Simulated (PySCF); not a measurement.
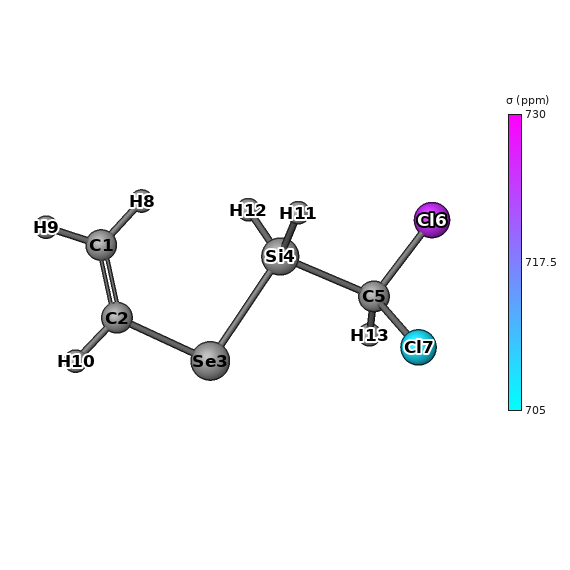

Atoms are coloured by their isotropic NMR shieldings (Cl only, the others grey). The geometry was computed by an optimisation with GFN2-xTB. No frequency run is at hand to confirm it as a minimum. Properties computed with GIAO PBE0/pcSseg-1 NMR shielding, non-relativistic, gas phase (PySCF 2.14.0).

Give the isotropic NMR shieldings of the Cl atoms atom by atom.

```
atom  σ (ppm)
 Cl6    725.1
 Cl7    707.9
```

The geometry is semi-empirical. Around Se, Si such bond lengths and angles can be off by a tenth of an ångström or more and by several degrees, and values that hang on the shape move with them.

Cost: the PBE0/pcSseg-1 NMR shielding run behind this (13 atoms in its input) took 73 s of wall time on one thread of Arm Neoverse N1, with a peak memory of 0.92 GiB. The host was shared with other jobs.
